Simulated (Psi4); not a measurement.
GeH2S2Cl2: property calculation

- system: GeH2S2Cl2, SMILES [SH][Ge]([SH])([Cl])[Cl]
- method: PBE0/def2-TZVPP, RKS, dispersion D4 (Psi4 1.11)

The geometry was optimised with PBE0/def2-TZVP.

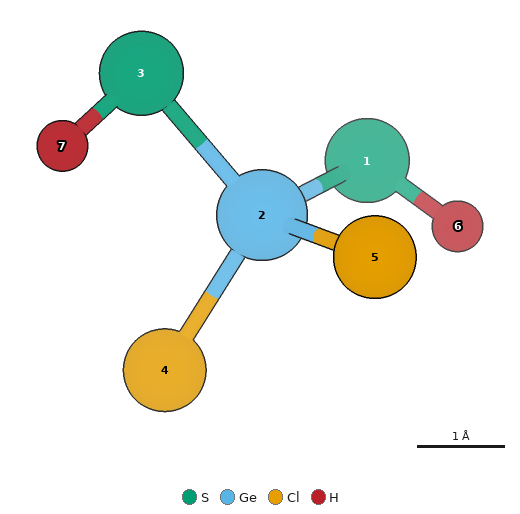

Fig. 1: The input geometry (ball-and-stick view, seen at a tilt; atoms are numbered from 1 in the order of the input). Sticks mark near contacts. Bond lengths as drawn: Cl–Ge 2.14 Å, Ge–S 2.19 Å and H–S 1.34 Å.

Results in brief:

```tsv
quantity	value
outcome	converged
total energy	−3794.366262 hartree
dispersion energy	−0.010023 hartree
basis functions	244
HOMO	−8.18 eV
LUMO	−1.81 eV
dipole moment	0.33 D
hardware	2 threads of Intel Xeon @ 2.50GHz (Skylake/Cascade Lake), 189 GiB of memory available, shared host
wall time	44 s (CPU time 1.7 min)
peak memory	2.2 GiB
```

The input (run.py):
```python
import psi4

psi4.set_memory(3300000000)
psi4.set_num_threads(2)
psi4.core.set_output_file('psi4.out', False)

molecule = psi4.geometry("""
0 1
S     -1.589908     0.480578     1.351155
Ge     0.014673    -0.010658    -0.063076
S      1.546272    -1.121965     1.048100
Cl    -0.645607    -1.200342    -1.719146
Cl     0.747873     1.801704    -0.941513
H     -1.938372     1.583590     0.666333
H      1.954976    -1.778647    -0.051381
units angstrom
symmetry c1
""")

psi4.set_options({
    'basis': 'def2-TZVPP',
    'scf_type': 'df',
    'dft_radial_points': 99,
    'dft_spherical_points': 590,
})

e, wfn = psi4.energy('PBE0-D4', molecule=molecule, return_wfn=True)
psi4.oeprop(wfn, 'DIPOLE', 'MULLIKEN_CHARGES', 'LOWDIN_CHARGES', 'WIBERG_LOWDIN_INDICES', title='PBE0-D4')
print(f'PBE0-D4 energy: {e:.10f} Eh')
for k, v in sorted(psi4.core.scalar_variables().items()):
    print(f'{k:45s} {v:18.10f}')
```

Command:
```bash
python run.py
```

The program's output:
```
=> Loading Basis Set <=

    Name: DEF2-TZVPP
    Role: ORBITAL
    Keyword: BASIS

   => PBE0-D4(BJ,EEQ)ATM: Empirical Dispersion <=

        a1 =       0.400856
        a2 =       5.029288
       alp =      16.000000
        s6 =       1.000000
        s8 =       1.200655
        s9 =       1.000000
        ga =       3.000000
        gc =       2.000000
        wf =       6.000000

         ---------------------------------------------------------
                                   SCF
                              RKS Reference
                        2 Threads,   3147 MiB Core
         ---------------------------------------------------------

  ==> Geometry <==

    Molecular point group: c1
    Full point group: C1

    Geometry (in Angstrom), charge = 0, multiplicity = 1:

       Center              X                  Y                   Z               Mass
    ------------   -----------------  -----------------  -----------------  -----------------
         S           -1.605551844621     0.482779743322     1.448257553524    31.972071174400
         GE          -0.000970844621    -0.008456256678     0.034026553524    73.921177761000
         S            1.530628155379    -1.119763256678     1.145202553524    31.972071174400
         CL          -0.661250844621    -1.198140256678    -1.622043446476    34.968852682000
         CL           0.732229155379     1.803905743322    -0.844410446476    34.968852682000
         H           -1.954015844621     1.585791743322     0.763435553524     1.007825032230
         H            1.939332155379    -1.776445256678     0.045721553524     1.007825032230

  Running in c1 symmetry.

  Rotational constants: A =      0.04058  B =      0.04018  C =      0.03741 [cm^-1]
  Rotational constants: A =   1216.46620  B =   1204.45603  C =   1121.39319 [MHz]
  Nuclear repulsion =  799.569819985272716

  Charge       = 0
  Multiplicity = 1
  Electrons    = 100
  Nalpha       = 50
  Nbeta        = 50

  ==> Algorithm <==

  SCF Algorithm Type is DF.
  DIIS enabled.
  MOM disabled.
  Fractional occupation disabled.
  Guess Type is SAD.
  Energy threshold   = 1.00e-06
  Density threshold  = 1.00e-06
  Integral threshold = 1.00e-12

  ==> Primary Basis <==

  Basis Set: DEF2-TZVPP
    Blend: DEF2-TZVPP
    Number of shells: 84
    Number of basis functions: 244
    Number of Cartesian functions: 277
    Spherical Harmonics?: true
    Max angular momentum: 3

  ==> DFT Potential <==

   => LibXC <=

    Version 7.1.2

   => Composite Functional: PBE0-D4BJEEQATM <=

    PBE0-d4bjeeqatm Hyb-GGA Exchange-Correlation Functional

    Deriv               =              1
    GGA                 =           TRUE
    Meta                =          FALSE

    Exchange Hybrid     =           TRUE
    MP2 Hybrid          =          FALSE

   => Exchange Functionals <=

    0.7500   Perdew, Burke & Ernzerhof

   => Exact (HF) Exchange <=

    0.2500               HF

   => Correlation Functionals <=

    1.0000   Perdew, Burke & Ernzerhof

   => LibXC Density Thresholds  <==

    XC_HYB_GGA_XC_PBEH:  1.00E-15

   => Molecular Quadrature <=

    Radial Scheme          =       TREUTLER
    Pruning Scheme         =           NONE
    Nuclear Scheme         =       TREUTLER

    Blocking Scheme        =         OCTREE
    BS radius alpha        =              1
    Pruning alpha          =              1
    Radial Points          =             99
    Spherical Points       =            590
    Total Points           =         379867
    Total Blocks           =           2796
    Max Points             =            256
    Max Functions          =            198
    Weights Tolerance      =       1.00E-15

   => Loading Basis Set <=

    Name: (DEF2-TZVPP AUX)
    Role: JKFIT
    Keyword: DF_BASIS_SCF

  ==> Integral Setup <==

  DFHelper Memory: AOs need 0.343 GiB; user supplied 0.768 GiB.
  SCF_SUBTYPE=INCORE selected. In-core MEM_DF algorithm will be used.
  Using in-core AOs.

  ==> MemDFJK: Density-Fitted J/K Matrices <==

    J tasked:                   Yes
    K tasked:                   Yes
    wK tasked:                   No
    Memory [MiB]:               785
    Algorithm:                 Core
    Schwarz Cutoff:           1E-12
    Mask sparsity (%):      10.7028
    Fitting Condition:        1E-10

   => Auxiliary Basis Set <=

  Basis Set: (DEF2-TZVPP AUX)
    Blend: DEF2-UNIVERSAL-JKFIT
    Number of shells: 224
    Number of basis functions: 814
    Number of Cartesian functions: 1031
    Spherical Harmonics?: true
    Max angular momentum: 5

  Cached 100.0% of DFT collocation blocks in 1.537 [GiB].

  Minimum eigenvalue in the overlap matrix is 2.3675433673E-03.
  Reciprocal condition number of the overlap matrix is 4.8410900637E-04.
    Using symmetric orthogonalization.

  ==> Pre-Iterations <==

  SCF Guess: Superposition of Atomic Densities via on-the-fly atomic UHF (no occupation information).

   -------------------------
    Irrep   Nso     Nmo
   -------------------------
     A        244     244
   -------------------------
    Total     244     244
   -------------------------

  ==> Iterations <==

                           Total Energy        Delta E     RMS |[F,P]|

   @DF-RKS iter SAD: -3791.10122965000937   -3.79110e+03   0.00000e+00
   @DF-RKS iter   1: -3792.83130321313411   -1.73007e+00   1.26438e-02 DIIS/ADIIS
   @DF-RKS iter   2: -3788.99218249379646    3.83912e+00   2.54377e-02 DIIS/ADIIS
   @DF-RKS iter   3: -3794.34895776464555   -5.35678e+00   1.43829e-03 DIIS/ADIIS
   @DF-RKS iter   4: -3794.36168887605209   -1.27311e-02   4.34727e-04 DIIS/ADIIS
   @DF-RKS iter   5: -3794.36583573141934   -4.14686e-03   1.13679e-04 DIIS/ADIIS
   @DF-RKS iter   6: -3794.36623464093827   -3.98910e-04   3.21395e-05 DIIS
   @DF-RKS iter   7: -3794.36626152245981   -2.68815e-05   5.16139e-06 DIIS
   @DF-RKS iter   8: -3794.36626221930146   -6.96842e-07   2.41224e-06 DIIS
   @DF-RKS iter   9: -3794.36626239367570   -1.74374e-07   3.77208e-07 DIIS
  Energy and wave function converged.

  ==> Post-Iterations <==

   Electrons on quadrature grid:
      Ntotal   =  100.0000010180 ; deviation = 1.018e-06

    Orbital Energies [Eh]
    ---------------------

    Doubly Occupied:

       1A   -399.187802     2A   -101.713003     3A   -101.712949
       4A    -89.051764     5A    -89.051764     6A    -50.000351
       7A    -44.481659     8A    -44.481329     9A    -44.481152
      10A     -9.539653    11A     -9.539598    12A     -8.032118
      13A     -8.032116    14A     -7.272034    15A     -7.271980
      16A     -7.266219    17A     -7.266164    18A     -7.266079
      19A     -7.266025    20A     -6.370879    21A     -5.967883
      22A     -5.967881    23A     -5.965642    24A     -5.965641
      25A     -5.960577    26A     -5.960576    27A     -4.526326
      28A     -4.525509    29A     -4.524759    30A     -1.323596
      31A     -1.322425    32A     -1.321587    33A     -1.319998
      34A     -1.319784    35A     -0.874309    36A     -0.844341
      37A     -0.785513    38A     -0.767987    39A     -0.559335
      40A     -0.468133    41A     -0.444463    42A     -0.420005
      43A     -0.404699    44A     -0.393310    45A     -0.357377
      46A     -0.351583    47A     -0.343158    48A     -0.335612
      49A     -0.302426    50A     -0.300753

    Virtual:

      51A     -0.066436    52A     -0.008631    53A     -0.004146
      54A      0.013771    55A      0.021989    56A      0.036649
      57A      0.141533    58A      0.156476    59A      0.157916
      60A      0.176883    61A      0.186108    62A      0.192463
      63A      0.215554    64A      0.222118    65A      0.232148
      66A      0.233506    67A      0.250674    68A      0.268365
      69A      0.274733    70A      0.290234    71A      0.293358
      72A      0.296672    73A      0.319101    74A      0.328829
      75A      0.339088    76A      0.339791    77A      0.354238
      78A      0.368352    79A      0.373020    80A      0.402924
      81A      0.406246    82A      0.427661    83A      0.454499
      84A      0.466908    85A      0.472759    86A      0.496827
      87A      0.497199    88A      0.554082    89A      0.562724
      90A      0.573277    91A      0.588615    92A      0.601401
      93A      0.632860    94A      0.636541    95A      0.642250
      96A      0.655397    97A      0.667280    98A      0.753539
      99A      0.763246   100A      0.803291   101A      0.832058
     102A      0.838930   103A      0.855377   104A      0.905814
     105A      0.910910   106A      0.942068   107A      0.984564
     108A      1.045614   109A      1.074196   110A      1.076948
     111A      1.105741   112A      1.118289   113A      1.153807
     114A      1.174997   115A      1.205378   116A      1.212183
     117A      1.216738   118A      1.240886   119A      1.241479
     120A      1.265161   121A      1.361683   122A      1.454282
     123A      1.469339   124A      1.511019   125A      1.520198
     126A      1.551442   127A      1.556439   128A      1.565228
     129A      1.571539   130A      1.611539   131A      1.631295
     132A      1.656422   133A      1.680364   134A      1.723329
     135A      1.728219   136A      1.740937   137A      1.764135
     138A      1.767723   139A      1.773296   140A      1.795282
     141A      1.815689   142A      1.824669   143A      1.826505
     144A      1.836654   145A      1.854611   146A      1.870430
     147A      1.888452   148A      1.891146   149A      1.897108
     150A      1.913077   151A      1.925345   152A      1.933528
     153A      1.939062   154A      1.997153   155A      2.010721
     156A      2.021939   157A      2.079668   158A      2.082223
     159A      2.083568   160A      2.086537   161A      2.100001
     162A      2.116672   163A      2.126665   164A      2.210600
     165A      2.214959   166A      2.225622   167A      2.252016
     168A      2.258527   169A      2.269190   170A      2.288527
     171A      2.292051   172A      2.306420   173A      2.322547
     174A      2.395337   175A      2.400621   176A      2.421556
     177A      2.443001   178A      2.451809   179A      2.520895
     180A      2.614871   181A      2.621228   182A      2.715472
     183A      2.787239   184A      2.829481   185A      2.893137
     186A      2.904386   187A      2.934092   188A      2.938643
     189A      3.291136   190A      3.295949   191A      3.297514
     192A      3.323219   193A      3.608822   194A      3.610796
     195A      3.738589   196A      3.754833   197A      3.965188
     198A      3.968564   199A      3.975340   200A      3.981282
     201A      4.044757   202A      4.061981   203A      4.572671
     204A      4.578279   205A      4.701521   206A      4.706894
     207A      4.734439   208A      5.648296   209A      6.757247
     210A      6.768380   211A      6.768572   212A      6.774250
     213A      6.787591   214A      6.805011   215A      6.835334
     216A      6.867686   217A      7.243786   218A      7.269557
     219A      8.060533   220A      8.073901   221A      8.087676
     222A      8.090894   223A      8.138560   224A      8.173751
     225A      8.184925   226A      8.186666   227A      8.198230
     228A      8.232723   229A      8.874219   230A      8.889871
     231A      9.169476   232A      9.189118   233A      9.246836
     234A      9.277329   235A     10.761700   236A     10.768230
     237A     10.769991   238A     10.773396   239A     11.035710
     240A     11.082615   241A     19.864219   242A     19.878963
     243A     25.191361   244A     25.193192

    Final Occupation by Irrep:
              A
    DOCC [    50 ]
    NA   [    50 ]
    NB   [    50 ]

  @DF-RKS Final Energy: -3794.36626239367570

   => Energetics <=

    Nuclear Repulsion Energy =            799.5698199852727157
    One-Electron Energy =               -6862.1309748620042228
    Two-Electron Energy =                2409.3440146709117471
    DFT Exchange-Correlation Energy =    -141.1390991625021911
    Empirical Dispersion Energy =          -0.0100230253531509
    VV10 Nonlocal Energy =                  0.0000000000000000
    Total Energy =                      -3794.3662623936756972

Computation Completed

Properties will be evaluated at   0.000000,   0.000000,   0.000000 [a0]

Properties computed using the SCF density matrix

 Multipole Moments:

 ------------------------------------------------------------------------------------
     Multipole            Electronic (a.u.)      Nuclear  (a.u.)        Total (a.u.)
 ------------------------------------------------------------------------------------

 L = 1.  Multiply by 2.5417464519 to convert [e a0] to [Debye]
 Dipole X            :          0.0701783           -0.0716177           -0.0014394
 Dipole Y            :          0.6418979           -0.6708087           -0.0289107
 Dipole Z            :         -2.6409123            2.7659021            0.1249898
 Magnitude           :                                                    0.1282979

 ------------------------------------------------------------------------------------

	total time  =         40 seconds =       0.67 minutes

Properties will be evaluated at   0.000000,   0.000000,   0.000000 [a0]

Properties computed using the PBE0-D4 density matrix

 Multipole Moments:

 ------------------------------------------------------------------------------------
     Multipole            Electronic (a.u.)      Nuclear  (a.u.)        Total (a.u.)
 ------------------------------------------------------------------------------------

 L = 1.  Multiply by 2.5417464519 to convert [e a0] to [Debye]
 Dipole X            :          0.0701783           -0.0716177           -0.0014394
 Dipole Y            :          0.6418979           -0.6708087           -0.0289107
 Dipole Z            :         -2.6409123            2.7659021            0.1249898
 Magnitude           :                                                    0.1282979

 ------------------------------------------------------------------------------------
  Mulliken Charges: (a.u.)
   Center  Symbol    Alpha    Beta     Spin     Total
       1     S     8.12501  8.12501  0.00000 -0.25002
       2    GE    15.60908 15.60908  0.00000  0.78185
       3     S     8.12494  8.12494  0.00000 -0.24988
       4    CL     8.63661  8.63661  0.00000 -0.27322
       5    CL     8.63661  8.63661  0.00000 -0.27322
       6     H     0.43386  0.43386  0.00000  0.13229
       7     H     0.43390  0.43390  0.00000  0.13221

   Total alpha = 50.00000, Total beta = 50.00000, Total charge =  0.00000

  Lowdin Charges: (a.u.)
   Center  Symbol    Alpha    Beta     Spin     Total
       1     S     7.85119  7.85119  0.00000  0.29761
       2    GE    16.28768 16.28768  0.00000 -0.57536
       3     S     7.85114  7.85114  0.00000  0.29772
       4    CL     8.43569  8.43569  0.00000  0.12862
       5    CL     8.43569  8.43569  0.00000  0.12862
       6     H     0.56931  0.56931  0.00000 -0.13861
       7     H     0.56930  0.56930  0.00000 -0.13860

  Total alpha = 50.00000, Total beta = 50.00000, Total charge =  0.00000

  Wiberg Bond Indices using Orthogonal Lowdin Orbitals:

  Irrep: 1 Size: 7 x 7

                 1                   2                   3                   4                   5

    1     0.00000000000000     1.53197247821689     0.06999076726430     0.06783889415356     0.07606137164741
    2     1.53197247821689     0.00000000000000     1.53229551577318     1.68010728187744     1.67998330438517
    3     0.06999076726430     1.53229551577318     0.00000000000000     0.07610568274444     0.06788674194211
    4     0.06783889415356     1.68010728187744     0.07610568274444     0.00000000000000     0.06904946596444
    5     0.07606137164741     1.67998330438517     0.06788674194211     0.06904946596444     0.00000000000000
    6     1.23227474513284     0.14170821976877     0.01071415569055     0.00563088081345     0.01262197399783
    7     0.01076862963982     0.14162518590096     1.23228423014195     0.01249554365762     0.00562270303066

                 6                   7

    1     1.23227474513284     0.01076862963982
    2     0.14170821976877     0.14162518590096
    3     0.01071415569055     1.23228423014195
    4     0.00563088081345     0.01249554365762
    5     0.01262197399783     0.00562270303066
    6     0.00000000000000     0.00137793223366
    7     0.00137793223366     0.00000000000000

  Atomic Valences:

 #  #
 Irrep: 1
      1:    2.988906886054825
      2:    6.707691985922404
      3:    2.989277093556526
      4:    1.911227749210951
      5:    1.911225560967620
      6:    1.404327907637111
      7:    1.404174224604672
```

Standard output:
```
PBE0-D4 energy: -3794.3662623937 Eh
CURRENT ENERGY                                  -3794.3662623937
CURRENT REFERENCE ENERGY                        -3794.3662623937
DD SOLVATION ENERGY                                 0.0000000000
DFT FUNCTIONAL TOTAL ENERGY                     -3794.3562393683
DFT TOTAL ENERGY                                -3794.3662623937
DFT VV10 ENERGY                                     0.0000000000
DFT XC ENERGY                                    -141.1390991625
DISPERSION CORRECTION ENERGY                       -0.0100230254
GRID ELECTRONS ALPHA                               50.0000005090
GRID ELECTRONS BETA                                50.0000005090
GRID ELECTRONS TOTAL                              100.0000010180
NUCLEAR REPULSION ENERGY                          799.5698199853
ONE-ELECTRON ENERGY                             -6862.1309748620
PBE0-D4(BJ,EEQ)ATM DISPERSION CORRECTION ENERGY      -0.0100230254
PCM POLARIZATION ENERGY                             0.0000000000
PE ENERGY                                           0.0000000000
SCF ITERATION ENERGY                            -3794.3662623937
SCF ITERATIONS                                      9.0000000000
SCF TOTAL ENERGY                                -3794.3662623937
TWO-ELECTRON ENERGY                              2409.3440146709
XC GRID RADIAL POINTS                              99.0000000000
XC GRID SPHERICAL POINTS                          590.0000000000
XC GRID TOTAL POINTS                           379867.0000000000
```

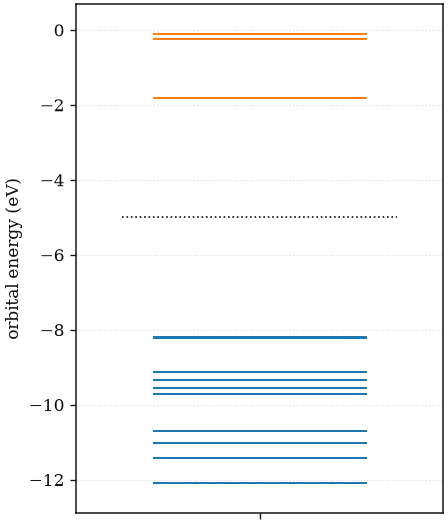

Fig. 2: Orbital energies near the frontier; the dotted line parts filled from empty levels, and levels within 0.02 eV of each other stand side by side. Highest filled −8.18 eV, lowest empty −1.81 eV, 6.37 eV apart.

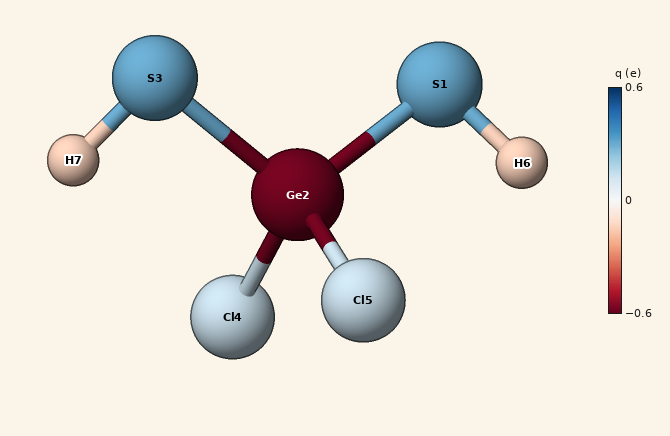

Fig. 3: Löwdin charges, as the colour of each atom (ball-and-stick view, seen at a tilt; atoms are numbered from 1 in the order of the input). By element: S +0.30, Ge −0.58, Cl +0.13 and H −0.14 e.
